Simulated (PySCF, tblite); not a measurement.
# C₃H₁₁GeNSe: geometry, infrared bands and NMR shifts

Aim: predict the infrared bands and NMR shifts of C₃H₁₁GeNSe (`CC[Se][Ge@@H]([CH3])[NH2]`).

Computed with tblite 0.8.0 and PySCF 2.14.0, with density-fitted response routines of our own, on a single molecule in the gas phase. Atoms are numbered from 0 throughout.

## (1) Starting geometry

17 atoms, charge 0, multiplicity 1; geometry from: force field or distance geometry start.

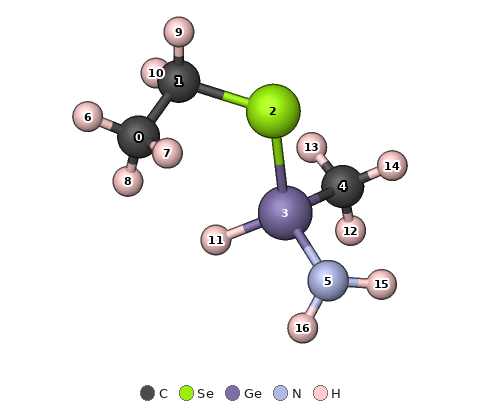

As it starts; carbon dark grey, selenium green, germanium purple, nitrogen light blue, hydrogen pink, atoms numbered; sticks join atoms by distance.

## (2) Geometry optimisation with GFN2-xTB

Job settings and geometry (Å):

```
{"job": {"kind": "relax", "xc": "GFN2-xTB", "basis": "xTB"}, "charge": 0, "multiplicity": 1}
C      2.695300     0.245900    -0.443800
C      2.175700    -1.012900     0.203300
Se     0.634400    -0.542100     1.256800
Ge    -1.135400     0.313800    -0.074500
C     -2.620300    -0.946400     0.156700
N     -1.601300     2.003200     0.535800
H      3.711900     0.066600    -0.847500
H      2.768300     1.062500     0.328900
H      2.070500     0.550200    -1.305100
H      2.939400    -1.441800     0.918800
H      1.912500    -1.746100    -0.588800
H     -0.766500     0.389800    -1.556900
H     -3.505100    -0.652700    -0.451300
H     -2.265400    -1.920100    -0.279900
H     -2.875900    -1.029300     1.224200
H     -2.452500     1.982800     1.162300
H     -1.692600     2.688700    -0.248700
```

Run with:

```sh
$ OMP_NUM_THREADS=1 python probes_run.py task.json out
```

The driver reads the jobs from task.json and runs them one after another.

The log of the run:

```text
step      E/eV     max force
  0    -545.66591    1.725
  1    -545.84492    0.852
  2    -545.92293    0.752
  3    -545.95169    0.412
  4    -545.97488    0.349
  5    -545.98390    0.227
  6    -545.99254    0.262
  7    -545.99874    0.236
  8    -546.00715    0.277
  9    -546.01539    0.264
 10    -546.02218    0.195
 11    -546.02683    0.136
 12    -546.03117    0.210
 13    -546.03614    0.246
 14    -546.04097    0.260
 15    -546.04455    0.185
 16    -546.04708    0.103
 17    -546.04938    0.121
 18    -546.05154    0.137
 19    -546.05342    0.121
 20    -546.05503    0.087
 21    -546.05651    0.091
 22    -546.05805    0.109
 23    -546.05986    0.151
 24    -546.06227    0.168
 25    -546.06550    0.164
 26    -546.06915    0.142
 27    -546.07227    0.122
 28    -546.07468    0.120
 29    -546.07722    0.132
 30    -546.08046    0.150
 31    -546.08370    0.151
 32    -546.08602    0.132
 33    -546.08769    0.123
 34    -546.08932    0.138
 35    -546.09133    0.157
 36    -546.09350    0.150
 37    -546.09544    0.128
 38    -546.09740    0.144
 39    -546.09970    0.203
 40    -546.10302    0.235
 41    -546.10651    0.269
 42    -546.10999    0.140
 43    -546.11235    0.126
 44    -546.11614    0.192
 45    -546.11816    0.155
 46    -546.12097    0.105
 47    -546.12221    0.235
 48    -546.12398    0.158
 49    -546.12627    0.156
 50    -546.12871    0.100
 51    -546.13021    0.146
 52    -546.13188    0.105
 53    -546.13384    0.131
 54    -546.13568    0.182
 55    -546.13770    0.137
 56    -546.13896    0.105
 57    -546.14011    0.079
 58    -546.14143    0.094
 59    -546.14299    0.098
 60    -546.14460    0.152
 61    -546.14588    0.169
 62    -546.14778    0.269
 63    -546.15035    0.131
 64    -546.15358    0.129
 65    -546.15526    0.130
 66    -546.15629    0.112
 67    -546.15730    0.079
 68    -546.15819    0.072
 69    -546.15914    0.095
 70    -546.15962    0.124
 71    -546.16037    0.087
 72    -546.16091    0.093
 73    -546.16162    0.053
 74    -546.16214    0.054
 75    -546.16277    0.103
 76    -546.16341    0.149
 77    -546.16423    0.164
 78    -546.16542    0.151
 79    -546.16718    0.118
 80    -546.16911    0.084
 81    -546.17029    0.072
 82    -546.16712    0.386
 83    -546.17111    0.086
 84    -546.17145    0.044
 85    -546.17238    0.082
 86    -546.17260    0.062
 87    -546.17299    0.037
 88    -546.17326    0.035
 89    -546.17373    0.033
 90    -546.17399    0.042
 91    -546.17417    0.046
 92    -546.17444    0.052
 93    -546.17484    0.051
 94    -546.17532    0.056
 95    -546.17577    0.065
 96    -546.17609    0.076
 97    -546.17651    0.079
 98    -546.17711    0.071
 99    -546.17821    0.064
100    -546.17855    0.045
101    -546.17881    0.067
102    -546.17906    0.048
103    -546.17948    0.046
104    -546.18029    0.076
105    -546.18081    0.046
106    -546.18097    0.116
107    -546.18137    0.038
108    -546.18154    0.032
109    -546.18192    0.059
110    -546.18218    0.055
111    -546.18267    0.041
112    -546.18303    0.044
113    -546.18348    0.049
114    -546.18406    0.053
115    -546.18481    0.053
116    -546.18555    0.101
117    -546.18629    0.080
118    -546.18702    0.116
119    -546.18818    0.115
120    -546.18963    0.169
121    -546.19128    0.088
122    -546.19085    0.383
123    -546.19352    0.073
124    -546.19463    0.061
125    -546.19691    0.218
126    -546.19790    0.084
127    -546.19871    0.084
128    -546.19955    0.296
129    -546.20081    0.073
130    -546.20165    0.099
131    -546.20152    0.394
132    -546.20405    0.055
133    -546.20465    0.046
134    -546.20480    0.204
135    -546.20547    0.069
136    -546.20579    0.060
137    -546.20729    0.106
138    -546.20777    0.048
139    -546.20827    0.043
140    -546.20879    0.050
141    -546.20903    0.088
142    -546.20923    0.031
143    -546.20944    0.034
144    -546.20977    0.045
145    -546.21009    0.037
146    -546.21043    0.040
147    -546.21072    0.043
148    -546.21105    0.048
149    -546.21150    0.051
150    -546.21196    0.071
151    -546.21243    0.062
152    -546.21290    0.048
153    -546.21334    0.040
154    -546.21358    0.033
155    -546.21388    0.032
156    -546.21406    0.034
157    -546.21422    0.030
158    -546.21438    0.038
159    -546.21451    0.030
160    -546.21459    0.027
161    -546.21466    0.023
162    -546.21476    0.021
163    -546.21492    0.025
164    -546.21508    0.029
165    -546.21522    0.029
166    -546.21532    0.033
167    -546.21545    0.036
168    -546.21564    0.037
169    -546.21591    0.049
170    -546.21624    0.066
171    -546.21658    0.079
172    -546.21690    0.089
173    -546.21719    0.087
174    -546.21749    0.076
175    -546.21787    0.071
176    -546.21843    0.066
177    -546.21922    0.065
178    -546.22019    0.064
179    -546.22104    0.072
180    -546.22089    0.113
181    -546.22182    0.060
182    -546.22202    0.055
183    -546.22225    0.021
184    -546.22234    0.039
185    -546.22241    0.021
186    -546.22249    0.019
187    -546.22252    0.020
188    -546.22254    0.013
189    -546.22255    0.008
```

Relaxation path: (not every step is listed)

| step | energy from step 0 (eV) | largest force (eV/Å) |
| --- | --- | --- |
| 0 | 0.0000 | 1.7253 |
| 1 | -0.1790 | 0.8523 |
| 2 | -0.2570 | 0.7521 |
| 3 | -0.2858 | 0.4122 |
| 4 | -0.3090 | 0.3494 |
| 5 | -0.3180 | 0.2267 |
| 6 | -0.3266 | 0.2617 |
| 7 | -0.3328 | 0.2363 |
| 8 | -0.3412 | 0.2767 |
| 25 | -0.3996 | 0.1645 |
| 42 | -0.4441 | 0.1402 |
| 59 | -0.4771 | 0.0982 |
| 76 | -0.4975 | 0.1488 |
| 93 | -0.5089 | 0.0507 |
| 110 | -0.5163 | 0.0548 |
| 127 | -0.5328 | 0.0841 |
| 144 | -0.5439 | 0.0448 |
| 161 | -0.5487 | 0.0230 |
| 178 | -0.5543 | 0.0643 |
| 184 | -0.5564 | 0.0393 |
| 185 | -0.5565 | 0.0209 |
| 186 | -0.5566 | 0.0186 |
| 187 | -0.5566 | 0.0195 |
| 188 | -0.5566 | 0.0129 |
| 189 | -0.5566 | 0.0083 |

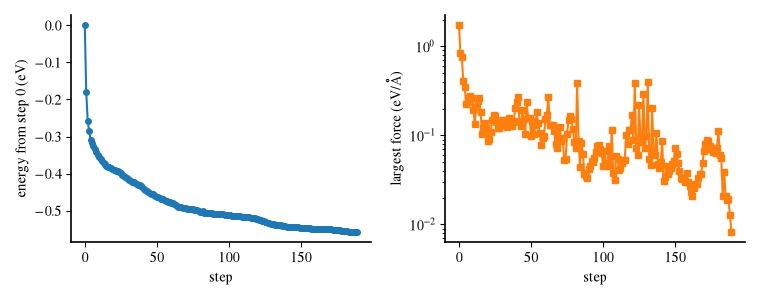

Energy and force, step by step.

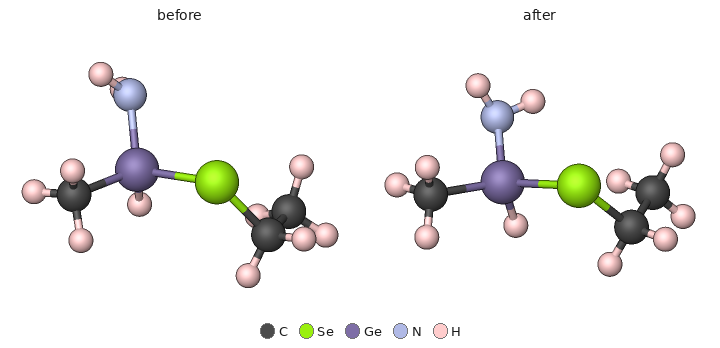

The geometry before (left) and after (right).

Close pairs (by a distance rule), those that changed most:

| bond | before (Å) | after (Å) | change (Å) |
| --- | --- | --- | --- |
| C1–Se2 | 1.925 | 1.979 | +0.054 |
| N5–H15 | 1.057 | 1.011 | -0.046 |
| C1–H9 | 1.131 | 1.091 | -0.040 |
| C4–H13 | 1.125 | 1.086 | -0.039 |
| C0–H7 | 1.127 | 1.088 | -0.038 |
| N5–H16 | 1.046 | 1.011 | -0.035 |
| Ge3–N5 | 1.856 | 1.822 | -0.033 |
| C4–H12 | 1.113 | 1.085 | -0.028 |

The next job starts from the end point, and lists it.

## (3) Harmonic vibrations with GFN2-xTB

Job settings and geometry (Å):

```
{"job": {"kind": "ir", "xc": "GFN2-xTB", "basis": "xTB"}, "charge": 0, "multiplicity": 1}
C      2.562594     0.529271    -0.171680
C      2.093623    -0.860913     0.200712
Se     0.533754    -0.844072     1.418764
Ge    -1.088465    -0.052638    -0.154803
C     -2.821678    -0.973393     0.055724
N     -1.411736     1.738019    -0.053737
H      3.450245     0.464529    -0.799358
H      2.808665     1.101887     0.720371
H      1.786820     1.059961    -0.725064
H      2.867088    -1.406770     0.742616
H      1.803052    -1.433056    -0.681604
H     -0.455737    -0.241410    -1.528054
H     -3.576719    -0.469134    -0.538930
H     -2.751936    -2.008144    -0.264999
H     -3.128373    -0.960663     1.098424
H     -0.608890     2.348651     0.011263
H     -2.069304     2.019904     0.660446
```

The log of the run:

```text
mode    cm-1     km/mol
  1      31.7      1.70
  2      74.7      0.27
  3      86.9      0.34
  4     104.4      5.42
  5     126.7      2.47
  6     152.3      4.97
  7     172.8     20.40
  8     181.7      5.99
  9     230.8     19.14
 10     248.4      3.25
 11     278.5      2.09
 12     528.6      4.15
 13     533.2    331.65
 14     570.3      8.41
 15     594.8    107.93
 16     630.0     89.14
 17     671.8    141.25
 18     759.6     39.27
 19     763.8    151.03
 20     794.2    151.37
 21     807.0     77.20
 22     998.6      1.50
 23    1003.2      7.28
 24    1073.0      1.33
 25    1222.0      1.70
 26    1229.6     46.67
 27    1309.4      4.49
 28    1401.6      6.38
 29    1435.3      0.28
 30    1446.9      1.81
 31    1452.4      0.87
 32    1486.2      7.79
 33    1488.2      2.05
 34    1499.4     28.40
 35    1814.5    430.61
 36    2957.4     16.89
 37    2972.1      8.84
 38    2994.9     35.53
 39    3013.8     26.23
 40    3014.8     27.69
 41    3029.1      1.66
 42    3030.2     24.51
 43    3034.0     26.62
 44    3417.6      3.17
 45    3441.2      0.97
```

The strongest bands and the atoms that carry them (share of the mass-weighted mode):

| cm⁻¹ | km/mol | atoms |
| --- | --- | --- |
| 533 | 331.6 | N5 52 %, H16 17 %, H15 14 % |
| 595 | 107.9 | H11 53 %, H14 11 % |
| 630 | 89.1 | H11 63 %, H16 18 % |
| 672 | 141.2 | H15 34 %, N5 26 %, H11 22 % |
| 764 | 151.0 | H12 25 %, H13 15 %, H16 14 %, H11 13 % |
| 794 | 151.4 | H14 29 %, H11 19 %, H12 17 %, C4 13 % |
| 807 | 77.2 | H13 24 %, H15 21 %, H16 17 %, H14 11 % |
| 1814 | 430.6 | H11 98 % |

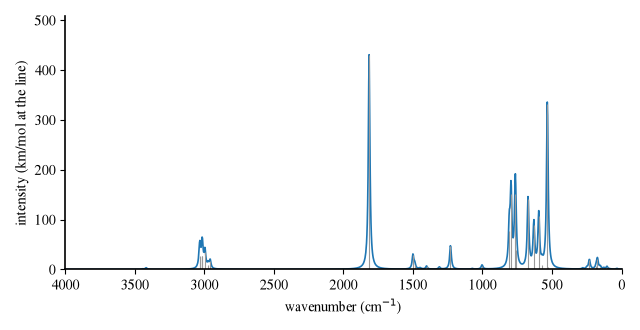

The infrared spectrum from these modes, unscaled. Lines are broadened to a width of 14 cm⁻¹ (Lorentzian).

## (4) NMR shieldings: PBE0/pcSseg-1

Same as in step 3 but for these lines:

```diff
@@ -1,2 +1,2 @@
-{"job": {"kind": "ir", "xc": "GFN2-xTB", "basis": "xTB"}, "charge": 0, "multiplicity": 1}
+{"job": {"kind": "nmr", "xc": "PBE0", "basis": "pcSseg-1"}, "charge": 0, "multiplicity": 1}
 C      2.562594     0.529271    -0.171680
```

Method: GIAO PBE0/pcSseg-1 NMR shielding, non-relativistic, gas phase.

The log of the run:

```text
coarse grid: 62600 points
cycle   1  E = -4652.9263778306  dE = -1.403e+00  |g| = 1.177e+00  |ddm| = 3.782e+00
cycle   2  E = -4652.8623081557  dE =  6.407e-02  |g| = 1.166e+00  |ddm| = 1.216e+00
cycle   3  E = -4653.0309627720  dE = -1.687e-01  |g| = 2.181e-01  |ddm| = 8.721e-01
cycle   4  E = -4653.0393676869  dE = -8.405e-03  |g| = 6.499e-02  |ddm| = 2.237e-01
cycle   5  E = -4653.0402125843  dE = -8.449e-04  |g| = 1.725e-02  |ddm| = 6.494e-02
cycle   6  E = -4653.0402593108  dE = -4.673e-05  |g| = 1.926e-03  |ddm| = 1.397e-02
cycle   7  E = -4653.0402599431  dE = -6.323e-07  |g| = 8.090e-04  |ddm| = 2.653e-03
final grid: 129824 points
cycle   8  E = -4653.0402513477  dE =  3.991e-08  |g| = 1.039e-03  |ddm| = 2.461e-03
cycle   9  E = -4653.0402511575  dE =  1.902e-07  |g| = 1.432e-03  |ddm| = 2.724e-03
cycle  10  E = -4653.0402516319  dE = -4.744e-07  |g| = 1.178e-04  |ddm| = 1.511e-03
cycle  11  E = -4653.0402516343  dE = -2.379e-09  |g| = 1.986e-05  |ddm| = 9.049e-05
cycle  12  E = -4653.0402516344  dE = -9.913e-11  |g| = 4.697e-06  |ddm| = 2.007e-05
converged SCF energy = -4653.0402516344

GIAO shielding tensors (ppm)
atom      isotropic    diamagn.    paramagn.     s11        s22        s33       span
  0 C      163.112     248.344     -85.232    143.485    158.460    187.390     43.905
  1 C      157.119     248.525     -91.407    140.925    154.016    176.415     35.490
  2 Se    1738.852    3002.471   -1263.618   1452.750   1702.929   2060.877    608.127
  3 Ge    1266.580    2757.469   -1490.889   1112.122   1330.944   1356.674    244.552
  4 C      185.312     250.837     -65.525    171.938    186.564    197.435     25.497
  5 N      231.825     320.530     -88.705    199.421    244.483    251.572     52.151
  6 H       30.189      28.173       2.016     24.736     26.533     39.298     14.562
  7 H       30.239      30.271      -0.032     26.326     28.390     36.002      9.676
  8 H       30.487      32.136      -1.649     24.976     32.317     34.168      9.192
  9 H       29.241      30.191      -0.950     22.210     27.424     38.090     15.881
 10 H       29.047      31.618      -2.571     22.652     28.041     36.449     13.797
 11 H       26.184      30.790      -4.606     19.857     22.186     36.509     16.652
 12 H       31.086      28.364       2.722     25.310     27.973     39.976     14.666
 13 H       31.059      29.571       1.489     25.733     28.254     39.191     13.457
 14 H       31.017      29.592       1.425     25.878     28.996     38.178     12.300
 15 H       31.542      33.364      -1.822     23.237     28.970     42.419     19.182
 16 H       31.117      31.831      -0.715     23.593     27.801     41.955     18.362
```

Wall time 62 s (1 thread of Arm Neoverse N1, shared host); peak memory 0.86 GiB.

The references, computed at this level on geometries of the same kind, shield at (ppm): 1H TMS 31.72, 13C TMS 186.9, 15N NH3 267.7, 77Se Me2Se 1758, 73Ge GeMe4 1331. Their shielding less the atom's gives the shift. The references are single molecules in the gas phase, so shifts against H2O, NH3, PH3, H3PO4 or CFCl3 are not on the usual liquid scales and can be off by tens of ppm. Atoms listed in one row are averaged.

| atoms | environment | σ (ppm) | δ (ppm) |
| --- | --- | --- | --- |
| C1 | sp3 CH2 bonded to Se | 157.1 | 29.8 |
| C0 | methyl carbon | 163.1 | 23.8 |
| C4 | methyl carbon bonded to Ge | 185.3 | 1.6 |
| H11 | hydrogen on a germanium bonded to C, N, Se | 26.18 | 5.53 |
| H10 | hydrogen on an sp3 CH2 bonded to Se | 29.05 | 2.67 |
| H9 | hydrogen on an sp3 CH2 bonded to Se | 29.24 | 2.48 |
| H6, H7, H8 | hydrogen on a methyl carbon | 30.31 | 1.41 |
| H12, H13, H14 | hydrogen on a methyl carbon bonded to Ge | 31.05 | 0.66 |
| H15, H16 | hydrogen on a nitrogen bonded to Ge | 31.33 | 0.39 |
| Se2 | selenium bonded to C, Ge | 1739 | 19 |
| Ge3 | germanium bonded to C, N, Se, H | 1267 | 64 |
| N5 | nitrogen bonded to Ge, 2 H | 231.8 | 35.9 |

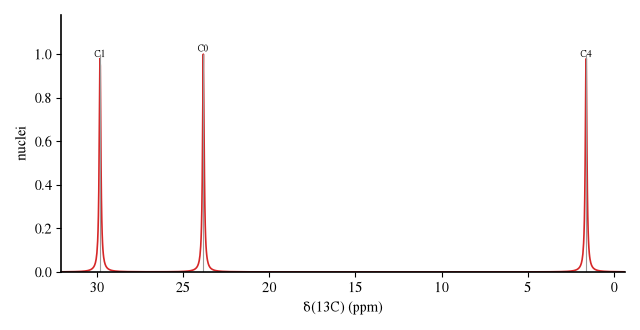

13C lines at the computed shifts, without couplings. Lines are broadened to a width of 0.11 ppm (Lorentzian).

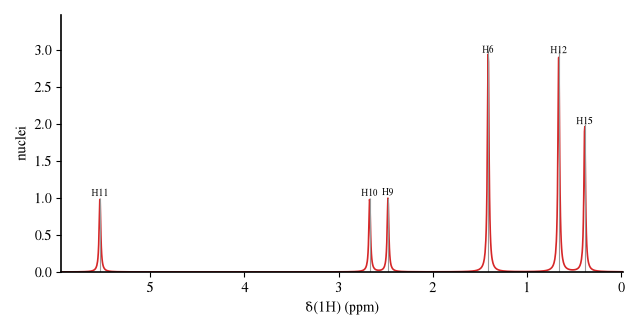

1H lines at the computed shifts, without couplings. Lines are broadened to a width of 0.02 ppm (Lorentzian).

Charges from the same density, by scheme (e):

| atoms | Mulliken | IAO | Hirshfeld | ESP fit |
| --- | --- | --- | --- | --- |
| C0 | -0.26 | -0.41 | -0.13 | -0.19 |
| C1 | -0.32 | -0.34 | -0.08 | -0.11 |
| Se2 | -0.36 | -0.17 | -0.10 | -0.34 |
| Ge3 | 0.68 | 0.78 | 0.37 | 0.69 |
| C4 | -0.54 | -0.68 | -0.20 | -0.75 |
| N5 | -0.66 | -0.80 | -0.33 | -0.98 |

ESP fit charges:

C0 -0.19; C1 -0.11; Se2 -0.34; Ge3 0.69; C4 -0.75; N5 -0.98; H6 0.07; H7 0.06; H8 0.08; H9 0.15; H10 0.04; H11 -0.06; H12 0.22; H13 0.17; H14 0.23; H15 0.34; H16 0.38

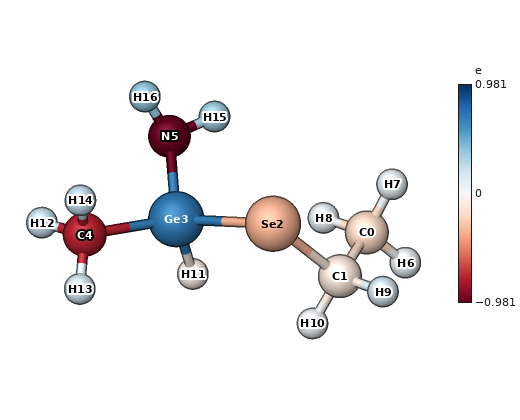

ESP fit charges, as colours on the atoms.

Mayer bond orders: C0–C1 1.02, C1–Se2 1.01, Se2–Ge3 0.89, Ge3–C4 1.03, Ge3–N5 0.97.

## (5) Summary of results

| quantity | value |
| --- | --- |
| strongest single infrared mode (GFN2-xTB) | 1814 cm⁻¹, 431 km/mol |
| zero-point energy (GFN2-xTB) | 83.1 kcal/mol |
| 13C shifts against TMS (PBE0/pcSseg-1) | 29.8, 23.8, 1.6 ppm |
| 1H shifts against TMS (PBE0/pcSseg-1, means over atoms taken as alike) | 5.53, 2.67, 2.48, 1.41, 0.66, 0.39 ppm |
| 77Se shifts against Me2Se (PBE0/pcSseg-1) | 19 ppm |
| 73Ge shifts against GeMe4 (PBE0/pcSseg-1) | 64 ppm |
| 15N shifts against NH3 (PBE0/pcSseg-1) | 35.9 ppm |

Relaxing lowered the energy by 0.557 eV in 189 steps; the close pair that moved most is C1–Se2, from 1.925 to 1.979 Å. No mode is imaginary among the 45: a minimum at this level. The strongest single mode, at 1814 cm⁻¹, moves mainly H11. Unscaled tight-binding wavenumbers are off by several per cent, some by more. Its intensities can rank the bands wrongly. At PBE0/pcSseg-1: The widest tensor belongs to Se2: span 608 ppm, with a paramagnetic part of -1264 ppm. Spin-orbit coupling is left out, which matters for shieldings and couplings at and beside the heavy atoms.
